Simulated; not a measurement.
**Run report: LuTl, single-point calculation**

LuTl (12 atoms in the cell), computed with DFT PBE, scalar-relativistic, plane waves, PAW, no spin polarisation.

The structure was made by a generator, so it may or may not be a known phase.

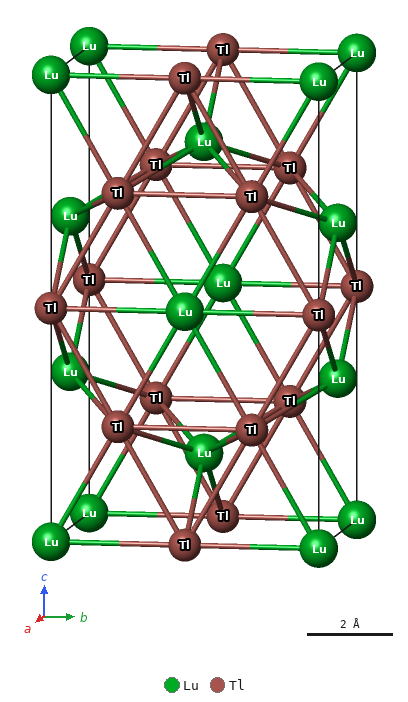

The structure as given in the input (ball-and-stick view of the cell of the calculation, seen slightly off an axis).

## Input file
```yaml
crystal:
  lattice:
    - [0.0, 0.0, 5.0295997426]
    - [6.4761469709, 0.0, 0.0]
    - [0.0, 11.2170155909, 0.0]
  atoms:
    - { symbol: Lu, position: [0.0, 0.0, 0.0] }
    - { symbol: Lu, position: [0.0, 0.5, 0.5] }
    - { symbol: Lu, position: [0.5, 1.0, 0.3333333333] }
    - { symbol: Lu, position: [0.5, 0.5, 0.8333333333] }
    - { symbol: Lu, position: [0.5, 0.5, 0.1666666667] }
    - { symbol: Lu, position: [0.5, 0.0, 0.6666666667] }
    - { symbol: Tl, position: [0.0, 0.5, 0.0] }
    - { symbol: Tl, position: [0.0, 1.0, 0.5] }
    - { symbol: Tl, position: [0.0, 0.25, 0.25] }
    - { symbol: Tl, position: [0.0, 0.75, 0.75] }
    - { symbol: Tl, position: [0.0, 0.75, 0.25] }
    - { symbol: Tl, position: [0.0, 0.25, 0.75] }
basis:
  ecutwfc: 420
kpoints:
  mp_grid: { grid: [4, 4, 2] }
hamiltonian:
  xc: pbe
scf:
  occupations: { method: gaussian, width: 0.2 }
  lower_state_search: "off"
output:
  forces: true
  stress: true
  eigenvalues: true
```

Machine: 1 thread of Arm Neoverse V2, 24 GiB of memory available, shared host.

Run as:
```bash
dft run input.yaml --threads 1 --pin off --max-ram 2560MiB --backend cpu --events-out ev --progress --plain --runs-dir out
```

## Log
```
Engine: dft, aarch64-unknown-linux-gnu
Pseudopotentials: kind: paw
Pseudopotential: Lu, paw, valence charge 25, recommended cutoff 420 eV (normal), Lu.paw
Pseudopotential: Tl, paw, valence charge 13, recommended cutoff 420 eV (normal), Tl.paw
Functional definition: PBE
  parameter kappa = 0.804
  parameter beta = 0.06672455060314922
  exchange = pbe_x(kappa = kappa, mu = beta*pi^2/3)
  correlation = pbe_c(beta = beta)
Crystal: 12 atoms, lattice volume = 365.365 Å³
Basis set: ecut = 420 eV, 7157 PW (Γ), exchange–correlation on 72×90×150 points (8 copies of the dense FFT grid, shifted against one another)
Bands: 137, of which v1, the nominal top of the filled ones, is band 114 counted from 1 (113 counted from 0)
Symmetry: 16 space group operations
Space group: P6/mmm (ITA 191), of the structure as read, at distance tolerance 7.1e-5 Å
k-points: 18 of 32
Non-local potential: Lu, projectors of the file, l = 0: 3, l = 1: 2, l = 2: 2, l = 3: 3
Non-local potential: Tl, projectors of the file, l = 0: 2, l = 1: 2, l = 2: 2, l = 3: 1
PAW form: soft (Blöchl's): semilocal exchange-correlation on the pseudo side does not see the compensation charge
PAW one-centre angular grid: Lu, 590 points (default); XC on 64 Gauss nodes
PAW one-centre angular grid: Tl, 590 points (default); XC on 64 Gauss nodes
Initial density: superposition of atomic densities (neutral atoms: chi_scale 0, normalization atom), corrected by the library's trained network
Initial wavefunctions: pseudopotential atomic-orbital guess
Functional: x = pbe(κ = 0.804, μ = 0.2195149727645171), c = pbe(β = 0.06672455060314922)
SCF iter   1: F=—  HF=-157059.224906 eV  |F-HF|=—  |Δ(HF+E_count)|=         —  Δρ=4.30e-3  dr2=2.58e-1  ethr=1.77e-3  ⟨swp⟩=6.4  Hψ=10090  notcnv=0
preconditioner: auto → LDOS  [metal: Δε(μ)=0.055 eV  Ē_g=12.763 eV  σ=0.200 eV  W_gap=0.15  n_scr=92 (ndim 8)  ℏωp=28.6 eV  f_vac=0.022  D(μ)=6.99/eV (n_scr^D=38)  β→1.0]
SCF iter   2: F=—  HF=-157059.144464 eV  |F-HF|=—  |Δ(HF+E_count)|=   8.04e-2  Δρ=1.85e-3  dr2=9.21e-3  ethr=1.13e-4  ⟨swp⟩=2.7  Hψ=4981  notcnv=0  defer=2
SCF iter   3: F=—  HF=-157059.145217 eV  |F-HF|=—  |Δ(HF+E_count)|=   7.53e-4  Δρ=7.86e-4  dr2=2.53e-3  ethr=4.04e-6  ⟨swp⟩=2.7  Hψ=5417  notcnv=0  defer=2
SCF iter   4: F=—  HF=-157059.144368 eV  |F-HF|=—  |Δ(HF+E_count)|=   8.49e-4  Δρ=6.13e-4  dr2=1.25e-3  ethr=1.11e-6  ⟨swp⟩=3.0  Hψ=5480  notcnv=0  defer=2
SCF iter   5: F=—  HF=-157059.143744 eV  |F-HF|=—  |Δ(HF+E_count)|=   6.24e-4  Δρ=3.16e-4  dr2=3.87e-4  ethr=5.50e-7  ⟨swp⟩=2.7  Hψ=4796  notcnv=0  defer=2
SCF iter   6: F=—  HF=-157059.143540 eV  |F-HF|=—  |Δ(HF+E_count)|=   2.04e-4  Δρ=1.20e-4  dr2=6.15e-5  ethr=1.70e-7  ⟨swp⟩=2.0  Hψ=4263  notcnv=0  defer=2
SCF iter   7: F=—  HF=-157059.143241 eV  |F-HF|=—  |Δ(HF+E_count)|=   2.99e-4  Δρ=2.95e-5  dr2=2.91e-6  ethr=2.70e-8  ⟨swp⟩=2.1  Hψ=4548  notcnv=0  defer=2
SCF iter   8: F=—  HF=-157059.143240 eV  |F-HF|=—  |Δ(HF+E_count)|=   1.15e-6  Δρ=9.26e-6  dr2=2.79e-7  ethr=1.28e-9  ⟨swp⟩=3.1  Hψ=5110  notcnv=0  defer=2
SCF iter   9: F=-157059.143240 eV  HF=-157059.143240 eV  |F-HF|=5.52e-8  |Δ(HF+E_count)|=   2.37e-8  Δρ=3.82e-6  dr2=3.96e-8  ethr=4.39e-11  ⟨swp⟩=13.8  Hψ=17931  notcnv=0
SCF 1 converged in 9 iterations: F = -157059.143240 eV  dr2 = 3.96e-8
  greatest PAW one-centre occupation: 0.998 electrons in one spin orbital (limit 2), on the Lu atom at site 5 (counted from 0), in its partial waves of l = 0
```

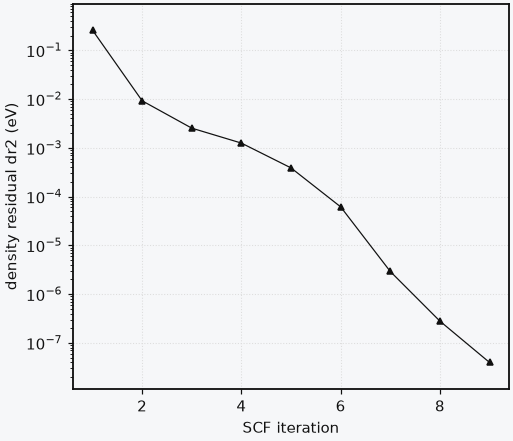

Convergence of the self-consistent field: density residual dr2 against the SCF iteration. The residual falls at every step.

```
SCF converged after 9 iterations
Free energy (F): -157059.143240 eV
Harris-Foulkes:  -157059.143240 eV  (|F-HF|=5.52e-8)
Internal energy: -157058.975649 eV  (E = F + TS)
E sigma→0 (E₀):  -157059.059444 eV
Entropy (-TS):   -0.167591 eV (-13.966 meV/atom)
Fermi energy:    11.335449 eV
--- Per-component energies (eV) ---
  E_band       = -364.203028
  E_kinetic    = 4506.328100
  E_local      = -50364.369160  (includes V_loc(G=0)·N_el)
  E_nonlocal   = 5356.472011
  E_hartree    = 21031.009961
  E_xc         = -2686.085844
  E_vxc        = -2395.253381  (∫ρ·V_xc dr)
  E_paw        = -105237.220839  (= ΣΔE_a)
  E_vpaw       = 470.603615  (= ΣTr[D̂ρ^β])
  E_aug_tail   = 0.000408  (compensation charges beyond the density's cutoff)
  E_ewald      = -29665.110285
  E_smearing   = -0.167591  (= −TS)
  E_closure    = -0.000000  (closes the sum)
  Σ components = -157059.143240   (vs F -157059.143240, Δ=0.00e0)
--- Forces (eV/Å), atoms counted from 1 ---
  atom   1  Lu    -0.00000000     0.00000000    -0.00000000
  atom   2  Lu     0.00000000     0.00000000     0.00000000
  atom   3  Lu     0.00000000     0.05659144     0.00000000
  atom   4  Lu     0.00000000     0.05659144     0.00000000
  atom   5  Lu     0.00000000    -0.05659144     0.00000000
  atom   6  Lu     0.00000000    -0.05659144     0.00000000
  atom   7  Tl     0.00000000     0.00000000     0.00000000
  atom   8  Tl    -0.00000000     0.00000000     0.00000000
  atom   9  Tl     0.00000000     0.00000000    -0.00000000
  atom  10  Tl     0.00000000     0.00000000    -0.00000000
  atom  11  Tl    -0.00000000     0.00000000     0.00000000
  atom  12  Tl    -0.00000000     0.00000000     0.00000000
  max |Σ_I F_I| component: 6.94e-18 eV/Å
--- Stress (GPa, compression-positive) ---
       -0.662765       0.000000       0.000000
        0.000000       0.062708       0.000000
        0.000000       0.000000       0.638793
  P = ⅓ Tr σ = 0.0129 GPa (0.129 kbar)
--- Band table (eV; the first three rows and the last of 18) ---
  k-point 0: bands = ["-46.1467", "-46.1467", "-45.3869", "-45.3854", "-45.3838", "-45.3823", "-16.8889", "-16.8889", "-16.7193", "-16.7165", "-16.7020", "-16.7009", "-16.0978", "-16.0929", "-16.0894", "-16.0680", "-16.0533", "-16.0496", "-16.0457", "-16.0419", "-16.0311", "-16.0125", "-16.0092", "-16.0075", "-0.6512", "-0.4606", "-0.4176", "-0.3895", "-0.2493", "-0.2474", "-0.1812", "-0.1810", "-0.0661", "-0.0586", "-0.0559", "-0.0111", "-0.0039", "0.0133", "0.0336", "0.0342", "0.0552", "0.0675", "0.0714", "0.1044", "0.1398", "0.1502", "0.1951", "0.2065", "0.2130", "0.2639", "0.3052", "0.3302", "0.3605", "0.5728", "2.2465", "3.1684", "3.8356", "5.1051", "5.1072", "5.1129", "5.1139", "5.1168", "5.1204", "5.1526", "5.1531", "5.1539", "5.1548", "5.1910", "5.2016", "5.2022", "5.2100", "5.7832", "5.8188", "5.8226", "5.8639", "5.8644", "5.8719", "5.8723", "5.8803", "5.8812", "5.8899", "5.8909", "5.8913", "5.8913", "5.8918", "5.8922", "5.8926", "5.8930", "5.8942", "5.8958", "5.8983", "5.8987", "5.9010", "5.9032", "5.9051", "5.9064", "5.9066", "5.9072", "5.9080", "6.3596", "6.5032", "6.5215", "7.7164", "8.0321", "9.6377", "9.6602", "9.9975", "10.6436", "10.7568", "10.8350", "10.9478", "11.1300", "11.1392", "11.1532", "11.1705", "11.4224", "11.4553", "11.6379", "12.2985", "12.9352", "12.9487", "13.2960", "13.4510", "13.4544", "13.5118", "13.6916", "13.8422", "14.0462", "14.2035", "14.2123", "14.3759", "14.5076", "14.6760", "14.8067", "14.9354", "14.9613", "14.9636"]
  k-point 1: bands = ["-46.1467", "-46.1467", "-45.3863", "-45.3863", "-45.3829", "-45.3829", "-16.8889", "-16.8889", "-16.7179", "-16.7179", "-16.7014", "-16.7014", "-16.0954", "-16.0954", "-16.0806", "-16.0806", "-16.0519", "-16.0519", "-16.0434", "-16.0434", "-16.0182", "-16.0182", "-16.0100", "-16.0100", "-0.5489", "-0.5489", "-0.3778", "-0.3778", "-0.2650", "-0.2650", "-0.2164", "-0.2164", "-0.1259", "-0.1259", "-0.0508", "-0.0508", "-0.0222", "-0.0222", "0.0547", "0.0547", "0.0788", "0.0788", "0.1541", "0.1541", "0.1876", "0.1876", "0.2308", "0.2308", "0.2333", "0.2333", "0.2867", "0.2867", "0.4534", "0.4534", "2.5375", "2.5375", "4.9770", "4.9770", "5.1062", "5.1062", "5.1155", "5.1155", "5.1253", "5.1253", "5.1535", "5.1535", "5.1537", "5.1537", "5.1967", "5.1967", "5.2168", "5.2168", "5.8011", "5.8011", "5.8669", "5.8669", "5.8672", "5.8672", "5.8872", "5.8872", "5.8874", "5.8874", "5.8908", "5.8908", "5.8915", "5.8915", "5.8928", "5.8928", "5.8965", "5.8965", "5.8971", "5.8971", "5.9042", "5.9042", "5.9069", "5.9069", "5.9072", "5.9072", "5.9172", "5.9172", "6.4230", "6.4230", "8.5066", "8.5066", "9.6768", "9.6768", "10.1503", "10.1503", "10.5952", "10.5952", "10.7141", "10.7141", "10.9659", "10.9659", "11.0098", "11.0098", "12.4004", "12.4004", "12.6779", "12.6779", "13.2209", "13.2209", "13.3421", "13.3421", "13.4360", "13.4360", "13.7145", "13.7145", "14.4522", "14.4522", "14.5194", "14.5194", "14.8045", "14.8045", "14.9875", "14.9875", "15.1658"]
  k-point 2: bands = ["-46.1467", "-46.1467", "-45.3865", "-45.3849", "-45.3843", "-45.3827", "-16.8889", "-16.8889", "-16.7189", "-16.7169", "-16.7027", "-16.7020", "-16.0990", "-16.0919", "-16.0856", "-16.0575", "-16.0522", "-16.0484", "-16.0468", "-16.0439", "-16.0430", "-16.0195", "-16.0072", "-16.0040", "-0.5629", "-0.3642", "-0.3397", "-0.3222", "-0.2431", "-0.2170", "-0.1496", "-0.1435", "-0.1415", "-0.0764", "-0.0648", "-0.0562", "-0.0371", "-0.0263", "0.0342", "0.0551", "0.0644", "0.0787", "0.1094", "0.1404", "0.1515", "0.1750", "0.1757", "0.1946", "0.1998", "0.2227", "0.2511", "0.2654", "0.3196", "0.4847", "2.4662", "3.3839", "3.7347", "5.0986", "5.1059", "5.1073", "5.1170", "5.1199", "5.1200", "5.1530", "5.1539", "5.1545", "5.1545", "5.1736", "5.1757", "5.1976", "5.2102", "5.2610", "5.5017", "5.8006", "5.8662", "5.8668", "5.8742", "5.8745", "5.8779", "5.8784", "5.8880", "5.8884", "5.8901", "5.8901", "5.8921", "5.8922", "5.8925", "5.8938", "5.8954", "5.8975", "5.8983", "5.8986", "5.9010", "5.9034", "5.9054", "5.9054", "5.9059", "5.9072", "5.9086", "5.9268", "6.0113", "6.4026", "8.9610", "9.0267", "9.1434", "10.1150", "10.4226", "10.4816", "10.6770", "10.7108", "10.7348", "10.7580", "10.9398", "10.9967", "11.0196", "11.6646", "11.7465", "12.0082", "12.4419", "12.9598", "13.1740", "13.2533", "13.2711", "13.3325", "13.4454", "13.5300", "13.8896", "13.9661", "14.0230", "14.0807", "14.1616", "14.2586", "14.6073", "14.7407", "14.8522", "15.1021", "15.1056"]
  k-point 17: bands = ["-46.1467", "-46.1467", "-45.3853", "-45.3853", "-45.3838", "-45.3838", "-16.8914", "-16.8914", "-16.7177", "-16.7177", "-16.7031", "-16.7031", "-16.0924", "-16.0924", "-16.0690", "-16.0690", "-16.0572", "-16.0572", "-16.0484", "-16.0484", "-16.0332", "-16.0332", "-16.0061", "-16.0061", "-0.4189", "-0.4189", "-0.2405", "-0.2405", "-0.2059", "-0.2059", "-0.0871", "-0.0871", "-0.0798", "-0.0798", "-0.0373", "-0.0373", "0.0139", "0.0139", "0.0278", "0.0278", "0.0580", "0.0580", "0.0682", "0.0682", "0.0956", "0.0956", "0.0996", "0.0996", "0.1620", "0.1620", "0.2390", "0.2390", "0.3837", "0.3837", "3.8448", "3.8448", "4.2456", "4.2456", "5.1053", "5.1053", "5.1111", "5.1111", "5.1292", "5.1292", "5.1529", "5.1529", "5.1548", "5.1548", "5.1893", "5.1893", "5.2100", "5.2100", "5.8372", "5.8372", "5.8691", "5.8691", "5.8739", "5.8739", "5.8803", "5.8803", "5.8814", "5.8814", "5.8919", "5.8919", "5.8921", "5.8921", "5.8963", "5.8963", "5.8974", "5.8974", "5.9014", "5.9014", "5.9041", "5.9041", "5.9048", "5.9048", "5.9110", "5.9110", "5.9132", "5.9132", "6.1458", "6.1458", "7.9969", "7.9969", "8.6877", "8.6877", "9.1053", "9.1053", "10.7698", "10.7698", "11.1294", "11.1294", "11.3461", "11.3461", "12.0061", "12.0061", "12.3547", "12.3547", "12.5755", "12.5755", "13.1300", "13.1300", "13.1954", "13.1954", "13.5432", "13.5432", "13.5610", "13.5610", "13.6388", "13.6388", "14.0597", "14.0597", "14.1640", "14.1640", "14.4169", "14.4169", "15.4170"]
```

## Key numbers

```tsv
quantity	value
outcome	converged
space group (tolerance 0.01 Å)	P6/mmm (191)
electrons treated	228
free energy	−157059.1432 eV
Fermi energy	11.335 eV
gap on the k-point mesh	none (metallic)
pressure	0.01 GPa
largest force (length of the vector)	0.057 eV/Å
wall time	58 s
peak memory	0.98 GiB
```

## Remarks

Spin–orbit coupling is left out, which matters for Tl.
